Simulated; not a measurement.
**Re2BiTe6: density, localisation and related maps**

```cif
data_structure
_symmetry_space_group_name_H-M 'P 1'
_symmetry_Int_Tables_number 1
_cell_length_a 5.9953
_cell_length_b 5.9953
_cell_length_c 12.0293
_cell_angle_alpha 90.000
_cell_angle_beta 90.000
_cell_angle_gamma 120.000
_cell_volume 374.45
loop_
_atom_site_label
_atom_site_type_symbol
_atom_site_fract_x
_atom_site_fract_y
_atom_site_fract_z
_atom_site_occupancy
Re1 Re 0.33333 0.66667 0.00000 1
Re2 Re 0.66667 0.33333 0.00000 1
Bi1 Bi 0.00000 0.00000 0.00000 1
Te1 Te 0.50000 0.00000 0.50000 1
Te2 Te 0.00000 0.50000 0.50000 1
Te3 Te 0.50000 0.50000 0.50000 1
Te4 Te 0.00000 0.00000 0.24494 1
Te5 Te 0.00000 0.00000 0.75506 1
Te6 Te 0.00000 0.00000 0.50000 1
```

Space group P6/mmm; a structure generated by program, which may or may not match a known phase; the SCF solution may not be the lowest one; the program warned that another magnetic order may lie lower; spin-polarised.

Level of theory: DFT PBE, scalar-relativistic, plane waves, PAW.

Core electrons are frozen (PAW), and the valence fields are smoothed inside the atomic spheres.

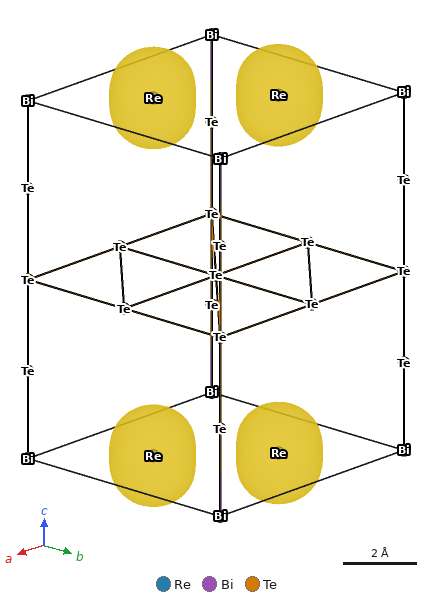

Figure 1. Isosurfaces of the magnetisation density (up minus down) at +0.1 (yellow) and −0.1 e/Å³ (cyan), seen at an oblique angle. Sticks mark near contacts.

Describe the spin distribution.

The spin density sits on Re: +3.7 μB (×2) in one cell of 9 atoms, with smaller moments on other sites: Bi (up to −0.05 μB) and Te (up to +0.09 μB): parallel moments (a ferromagnetic arrangement) in this solution. The cell of the calculation (9 atoms) carries 8.4 μB of net spin moment. Only one sign reaches the isovalue.

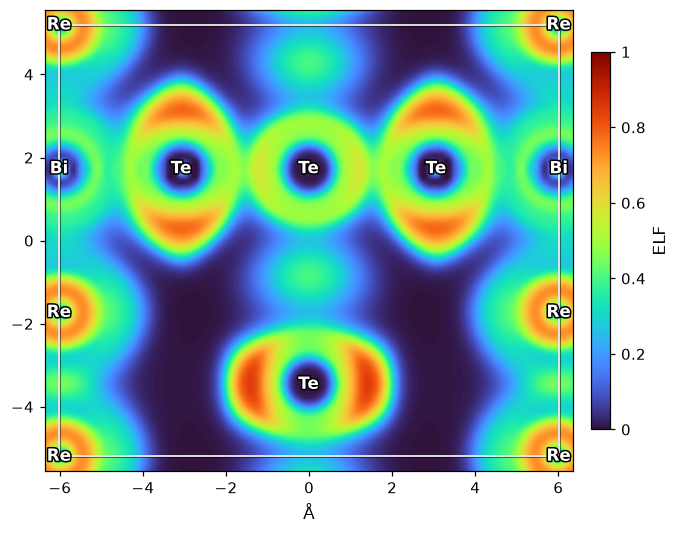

Figure 2. ELF on the (110) plane of the conventional cell.

Interpret the plot.

- Atoms in the plane: Re, Bi and Te.
- Bi–Te (2.95 Å): the ELF peaks at about 0.50 in the valence shell of Te, 1.3 Å from its nucleus, and is about 0.40 at the midpoint.
- Re–Bi (3.46 Å): the ELF is about 0.30 at the midpoint (no localised pair shows between them).
- Re–Re (3.46 Å): the ELF is about 0.45 at the midpoint (no localised pair shows between them).
- Te–Te (3.07 Å): the ELF peaks at about 0.55 in the valence shell of Te, 1.3 Å from its nucleus, and is about 0.45 at the midpoint.
- The ELF also peaks beside Te, away from the bonds: non-bonding electrons, paired or unpaired.
- The features right at Re and Bi lie inside the PAW spheres, where the map follows smoothed inner orbitals and isn't to be read closely.

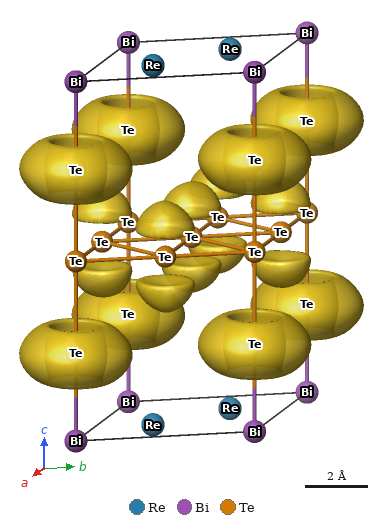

Figure 3. Isosurface of the electron localisation function at 0.6 (yellow), seen slightly off an axis. Core shells and regions of very low density are left out. Sticks mark near contacts.

Describe the localisation domains.

The ELF exceeds this value in six lobes on Te, pointing away from the bonds (non-bonding electrons) and two regions wrapped around Te (the valence shell of each), counted in one cell of 9 atoms. Any copies at cell faces, edges or corners count once. Profiles from the grid: Te–Te (3.00 Å): the ELF is about 0.40 at the midpoint.

Time and hardware: the PBE cell relaxation behind this (9 atoms in its input) took 3.8 min (wall time) on one thread of AMD EPYC 9R45 (Zen 5), with a peak memory of 1.4 GiB. The command was `dft run input.yaml --threads 1 --pin off --max-ram 2560MiB --backend cpu --events-out ev --progress --plain --runs-dir out`. The host was shared with other jobs. The program was a development build.
